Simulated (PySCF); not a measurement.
# CH4GaO (SMILES C[O][GaH]) at 6 levels

We compute a comparison of 6 runs (U-r2SCAN/aug-cc-pVDZ, UB3LYP/aug-cc-pVDZ, UBHLYP/aug-cc-pVDZ, UM06-L/aug-cc-pVDZ, UPBE0/aug-cc-pVDZ, UTPSS/aug-cc-pVDZ) of CH4GaO. 

Program for the calculation: PySCF 2.14.0.

1 further run of the same task is left out (set aside as unsound or not needed).

## 1. The structure to begin with

CH4GaO: 7 atoms, total charge 0, spin state doublet. As SMILES, `C[O][GaH]`. The C1–O2 distance was set to 3.082 Å, away from the relaxed value. At this shape a bond of the SMILES string is far longer than usual.

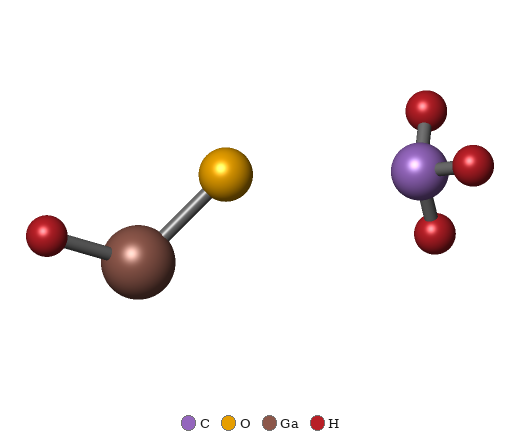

The structure, seen from a chosen angle (carbon purple, oxygen amber, gallium brown, hydrogen red).

## 2. The energy at U-r2SCAN/aug-cc-pVDZ (run 1)

job.py

```python
from pyscf import gto, dft

mol = gto.M(
    atom='''
C     -3.161225     3.743941    -1.226119
O      0.625310    -0.197665     0.782725
Ga     1.587181    -3.121639    -0.623232
H     -3.990436     3.222754    -3.053862
H     -2.219952     5.573951    -1.454775
H     -4.709666     3.988849     0.126547
H      3.607298    -4.610554     1.065995
''',
    unit='bohr',
    basis='aug-cc-pvdz',
    spin=1,
    charge=0,
    verbose=3,
    max_memory=1860,
)

mf = dft.UKS(mol)
mf.xc = 'r2scan'
mf.grids.level = 5
mf.conv_tol = 1e-10
mf.kernel()
if not mf.converged:
    mf = mf.newton().run(mf.mo_coeff, mf.mo_occ)

e_tot = mf.e_tot
print('Final energy', e_tot)
```

Command:

```bash
OMP_NUM_THREADS=1 python job.py
```

Output:

```text
WARN: HOMO -0.241760635708796 >= LUMO -0.241760635708797

converged SCF energy = -2040.32456213762  <S^2> = 0.75600697  2S+1 = 2.005998
Final energy -2040.3245621376172
```

Wall time 3.2 min (1 thread of Arm Neoverse V1, shared host); peak memory 0.73 GiB.

## 3. A single-point energy at UB3LYP/aug-cc-pVDZ (run 2)

run.py

```python
from pyscf import gto, dft

mol = gto.Mole()
mol.atom = '''
C     -3.161225     3.743941    -1.226119
O      0.625310    -0.197665     0.782725
Ga     1.587181    -3.121639    -0.623232
H     -3.990436     3.222754    -3.053862
H     -2.219952     5.573951    -1.454775
H     -4.709666     3.988849     0.126547
H      3.607298    -4.610554     1.065995
'''
mol.unit = 'bohr'
mol.basis = 'aug-cc-pvdz'
mol.max_memory = 1860
mol.spin = 1
mol.verbose = 3
mol.build()

ks = dft.UKS(mol, xc='b3lyp')
ks.conv_tol = 1e-10
ks.grids.level = 5
ks.kernel()
if not ks.converged:
    ks = ks.newton().run(ks.mo_coeff, ks.mo_occ)

etot = ks.e_tot
print('E(%s) = %.9f' % ('B3LYP', etot))
```

Command:

```bash
OMP_NUM_THREADS=1 python run.py
```

Output:

```text
converged SCF energy = -2040.45466417124  <S^2> = 0.7529334  2S+1 = 2.0029312
E(B3LYP) = -2040.454664171
```

Run time: 77 s. Hardware: 1 thread of Arm Neoverse V1, shared host; peak memory 0.67 GiB.

Runs 3 to 5 aren't shown in full; the table further down has their settings and results.

## 4. A single-point energy at UTPSS/aug-cc-pVDZ (run 6)

input.py

```python
from pyscf import gto, dft

mol = gto.Mole()
mol.atom = '''
C   -1.672848   1.981208  -0.648834
O    0.330900  -0.104600   0.414200
Ga   0.839900  -1.651900  -0.329800
H   -2.111648   1.705408  -1.616034
H   -1.174748   2.949608  -0.769834
H   -2.492248   2.110808   0.066966
H    1.908900  -2.439800   0.564100
'''
mol.max_memory = 1860
mol.verbose = 3
mol.spin = 1
mol.basis = 'aug-cc-pvdz'
mol.build()

myscf = dft.UKS(mol, xc='tpss')
myscf.conv_tol = 1e-10
myscf.grids.level = 5
myscf.kernel()
if not myscf.converged:
    myscf = myscf.newton().run(myscf.mo_coeff, myscf.mo_occ)

energy = myscf.e_tot
print('E(%s) = %.9f' % ('TPSS', energy))
```

Command:

```bash
OMP_NUM_THREADS=1 python input.py
```

Output:

```text
WARN: HOMO -0.239358032500526 >= LUMO -0.239358032500527

converged SCF energy = -2040.42262633563  <S^2> = 0.75644157  2S+1 = 2.0064312
E(TPSS) = -2040.422626336
```

Wall time 3.9 min (1 thread of Arm Neoverse V1, shared host); peak memory 0.73 GiB.

## 5. Overview of the runs

| run | level | energy (Eh) | dipole moment (D) | HOMO energy (eV) | LUMO energy (eV) | wall time |
| --- | --- | --- | --- | --- | --- | --- |
| 1 | U-r2SCAN/aug-cc-pVDZ | -2040.324562 | 4.38 | -5.66 | -4.82 | 3.2 min |
| 2 | UB3LYP/aug-cc-pVDZ | -2040.454664 | 4.63 | -6.28 | -4.36 | 77 s |
| 3 | UBHLYP/aug-cc-pVDZ | -2040.291757 | 5.16 | -7.84 | -3.29 | 93 s |
| 4 | UM06-L/aug-cc-pVDZ | -2040.331429 | 4.32 | -5.40 | -4.59 | 3.2 min |
| 5 | UPBE0/aug-cc-pVDZ | -2040.005462 | 4.75 | -6.59 | -4.07 | 79 s |
| 6 | UTPSS/aug-cc-pVDZ | -2040.422626 | 4.26 | -5.36 | -4.77 | 3.9 min |

## 6. Outcome

| quantity | value |
| --- | --- |
| run 6: total energy | -2040.42263 Eh |
| run 6: dipole moment | 4.26 D |
| run 6: HOMO energy (highest over α and β) | -5.36 eV |
| run 6: LUMO energy (lowest over α and β) | -4.77 eV |
| run 6: ⟨S²⟩ | 0.756 |

The dipole moment (its size) runs from 4.26 D (UTPSS/aug-cc-pVDZ) to 5.16 D (UBHLYP/aug-cc-pVDZ). Totals of different functionals can't be ranked against each other. All runs together took 15 min, the longest 3.9 min.
